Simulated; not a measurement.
GeH$_{4}$F$_{2}$: several calculations on one system

Part 1: Relaxation

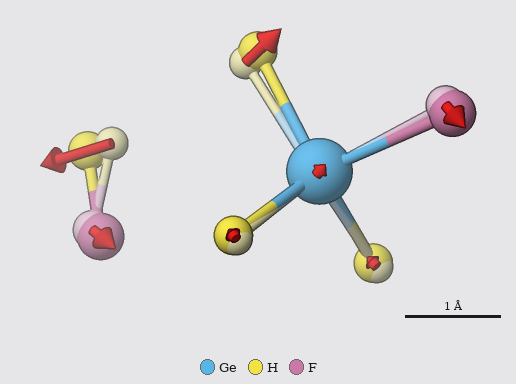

A relaxation of GeH₄F₂. The starting structure is drawn faded, the final one solid; red arrows show the displacements, magnified 3 times. The two geometries are superimposed by the best rigid fit.

A ball-and-stick model, seen at a tilt.

The run was meant to prepare an end point of a later path (reaction) calculation, from a guessed geometry; whether the relaxed structure still is that end point isn't judged here.

These are results of an electronic-structure code, RKS PBE/def2-SVP, not measurements. Settings: no spin polarisation; force threshold 0.03 eV/Å; at most 50 steps.

Q: Which element moves most?

A: Hydrogen: up to 0.31 Å, against 0.13 Å for fluorine.

Q: Describe the change and its energy.

A: The atom that moves furthest after the best rigid fit is an H atom (0.31 Å). Largest moves by element: H 0.31 Å, F 0.13 Å, Ge 0.06 Å. Among the contacts that change: F–H 0.932 → 0.936 Å. Over 7 accepted moves (10 points after the start) the energy falls by 0.012 eV. Largest force component: 0.26 eV/Å at the start, 0.012 eV/Å at the end. The line search rejected the trial steps at points 1, 7, 9 of the run, counted from 0. The forces were under the threshold at step 6 (counted from 0), but the run went on from there. Cost: 20 s on 1 thread of Arm Neoverse V1, with other jobs on the host, peak memory 0.14 GiB.

Part 2: Relaxation

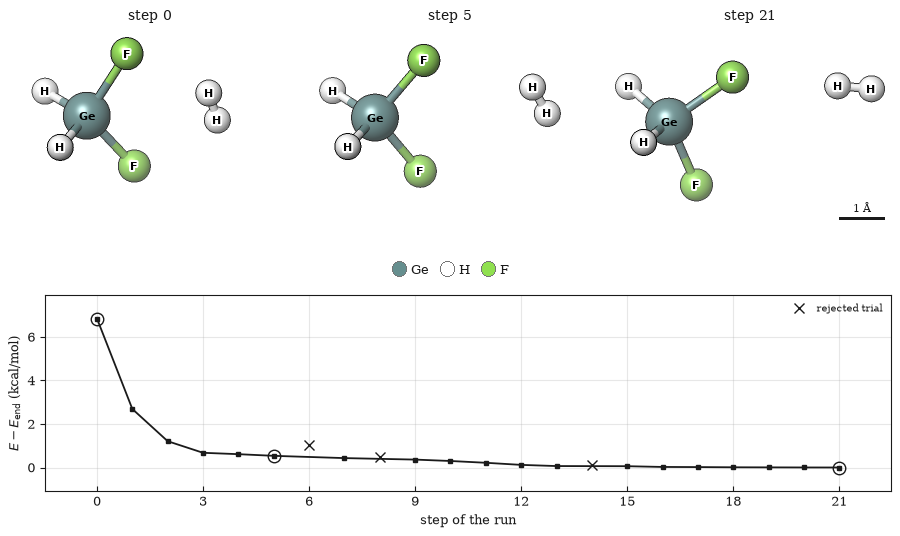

Frames of a relaxation of GeH₄F₂, marked on the history of the run. Style: ball-and-stick. Shown from a free direction.

The run was meant to prepare an end point of a later path (reaction) calculation, from a guessed geometry; whether the relaxed structure still is that end point isn't judged here.

The calculation used an electronic-structure code, RKS PBE/def2-SVP.

Input file:
```yaml
crystal:
  periodic: [false, false, false]
  atoms:
    - { symbol: Ge, position_ang: [-0.491024, -3.1e-05, -0.482325] }
    - { symbol: H, position_ang: [0.124178, -0.001172, 2.211786] }
    - { symbol: F, position_ang: [1.083385, 0.000363, 0.288706] }
    - { symbol: H, position_ang: [-0.595, 1.337156, -1.241742] }
    - { symbol: H, position_ang: [-0.594921, -1.33725, -1.241719] }
    - { symbol: F, position_ang: [-1.738661, -8.2e-05, 0.693039] }
    - { symbol: H, position_ang: [-0.551656, 0.001017, 2.462154] }
basis:
  gaussian: { orbitals: def2-SVP }
hamiltonian:
  xc: pbe
relax:
  f_tol: 0.03
  max_steps: 50
```

Launched with:
```bash
dft run input.yaml --threads 1 --pin off --max-ram 2048MiB --backend cpu --events-out ev --progress --plain --runs-dir out
```

**What happens along the run?**

Over 18 accepted moves (21 points after the start) the energy falls by 6.84 kcal/mol. Largest force component: 1.8 eV/Å at the start, 0.029 eV/Å at the end. The line search rejected the trial steps at points 6, 8, 14 of the run, counted from 0. The atom that moves furthest after the best rigid fit is H7 (1.41 Å). Largest moves by element: H 1.41 Å, F 0.95 Å, Ge 0.41 Å. Some distances before and after: H2–H7 0.721 → 0.769 Å, Ge1–F6 1.714 → 1.748 Å. Among the angles between lasting bonds that change: F3–Ge1–F6 110.6° → 105.3°. Cost: 39 s on 1 thread of Arm Neoverse V1, with other jobs on the host, peak memory 0.14 GiB. From step 0 to 5: H7 moves most (0.68 Å), energy −6.31 kcal/mol. From step 5 to 21: H7 moves most (0.77 Å), energy −0.54 kcal/mol.

Part 3: Path

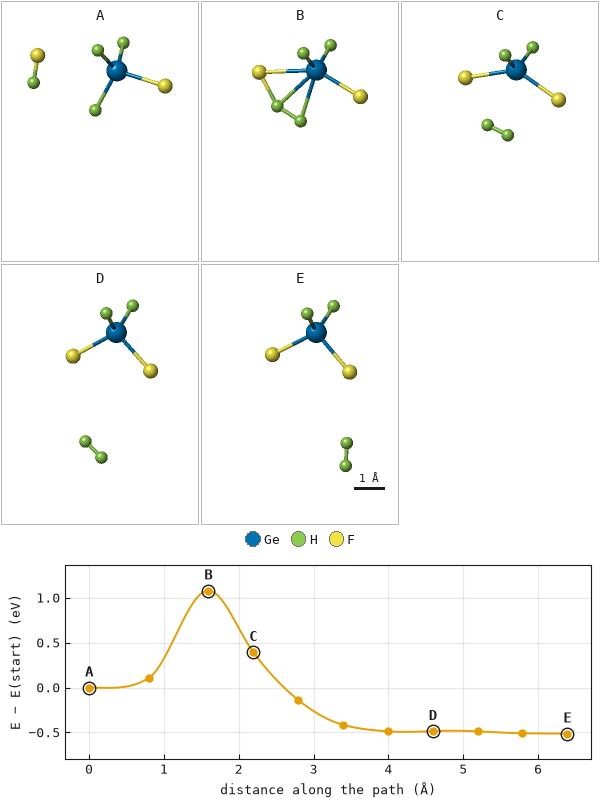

A nudged-elastic-band calculation for GeH4F2, made up at the start of GeH3F and HF. Images are numbered from 0 (start) to 10 (end). Frames A to E are images 0, 2, 3, 7, 10. Style: ball-and-stick. Shown at a tilt.

Level of theory: RKS PBE/def2-SVP. Settings: 9 movable images; climbing image; force threshold 0.03 eV/Å; iteration limit 60; starting path through a guess of the saddle point.

**Read off the barrier and say what moves.**

The highest point, image 2, lies 1.08 eV above the start and 1.59 eV above the end; the end is at −0.51 eV relative to the start. Breaking: F–H (0.94 → 4.48 Å), Ge–H (1.55 → 3.84 Å). Forming: F–Ge (2.84 → 1.75 Å), H–H (2.35 → 0.77 Å). The band converged in 15 iterations, with a climbing image at the top. At the top, the vibrational analysis gives one imaginary mode (899i cm⁻¹), as a transition state must have.

Limits of the set-up: the start holds two separate molecules, 2.3 Å apart at their closest, whose relative position is a soft coordinate and is computed without a dispersion correction.
